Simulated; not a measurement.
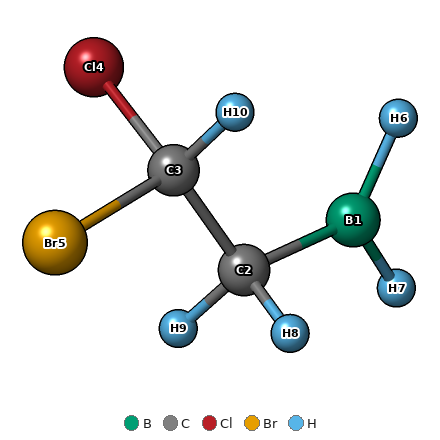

The system is C2H5BBrCl, SMILES BCC(Cl)Br; the picture shows the reference structure. Coordinates scanned: (1) dihedral B1–C2–C3–Cl4; (2) dihedral H6–B1–C2–C3. Nothing is relaxed (all other coordinates rigid). The grid has 12 × 12 points. Points are written as (first, second). All energies are given in eV relative to the lowest grid point. Energies and slopes of some neighbouring points disagree (a jump in structure or state, or too coarse a mesh). All numbers below come from an electronic-structure code, RHF/def2-SVP.

Its coordinates:

```yaml
atoms:
  - { symbol: B, position_ang: [-1.4634, 0.3039, -0.3421] }
  - { symbol: C, position_ang: [-0.0608, -0.4245, -0.4084] }
  - { symbol: C, position_ang: [1.0166, 0.1639, 0.4788] }
  - { symbol: Cl, position_ang: [0.5617, 0.0079, 2.1978] }
  - { symbol: Br, position_ang: [2.7555, -0.6642, 0.1678] }
  - { symbol: H, position_ang: [-1.5696, 1.4206, 0.0816] }
  - { symbol: H, position_ang: [-2.4288, -0.2451, -0.7938] }
  - { symbol: H, position_ang: [0.2566, -0.3375, -1.4568] }
  - { symbol: H, position_ang: [-0.1568, -1.4950, -0.2194] }
  - { symbol: H, position_ang: [1.1721, 1.2190, 0.2975] }
```

Range: dihedral B1–C2–C3–Cl4 from −180 to 150°; dihedral H6–B1–C2–C3 from −180 to 150°.

What landscape does the calculation give?

The lowest grid point is at (60°, 30°). Some other grid points that lie below all their computed neighbours, which need not make them true minima: (60°, −150°) (0.020 eV higher); (−60°, 0°) (0.037 eV higher); (−60°, −180°) (0.052 eV higher). The highest grid point, (−120°, −180°), lies 0.782 eV above the lowest.

```csv
"dihedral H6–B1–C2–C3 ↓, dihedral B1–C2–C3–Cl4 →",−180,−150,−120,−90,−60,−30,0,30,60,90,120,150
150,0.077,0.271,0.641,0.460,0.105,0.212,0.563,0.457,0.148,0.197,0.323,0.208
120,0.155,0.246,0.462,0.407,0.179,0.212,0.403,0.383,0.218,0.297,0.428,0.308
90,0.212,0.294,0.389,0.306,0.198,0.269,0.348,0.273,0.187,0.311,0.455,0.344
60,0.196,0.373,0.411,0.213,0.141,0.330,0.381,0.186,0.081,0.219,0.369,0.273
30,0.122,0.447,0.566,0.205,0.061,0.367,0.530,0.197,0.000,0.117,0.261,0.169
0,0.059,0.395,0.731,0.329,0.037,0.304,0.662,0.334,0.024,0.103,0.239,0.139
−30,0.081,0.282,0.648,0.448,0.101,0.219,0.568,0.443,0.135,0.188,0.319,0.209
−60,0.161,0.259,0.482,0.419,0.184,0.223,0.422,0.394,0.217,0.292,0.426,0.312
−90,0.218,0.307,0.403,0.316,0.206,0.281,0.364,0.283,0.188,0.306,0.449,0.344
−120,0.210,0.406,0.441,0.228,0.157,0.363,0.414,0.203,0.088,0.222,0.368,0.275
−150,0.140,0.496,0.632,0.236,0.081,0.413,0.598,0.236,0.020,0.132,0.273,0.179
−180,0.067,0.411,0.782,0.369,0.052,0.320,0.712,0.382,0.048,0.120,0.251,0.147
```

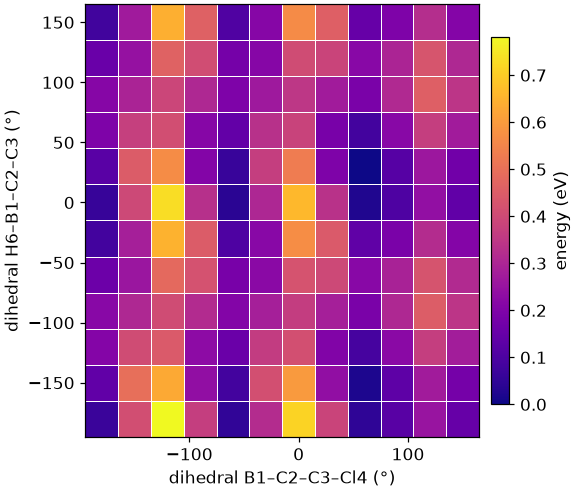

In the figure: one coloured cell a grid point.

The whole map (144 points run) took 10 min on 1 thread of Arm Neoverse V1, with other jobs on the host.
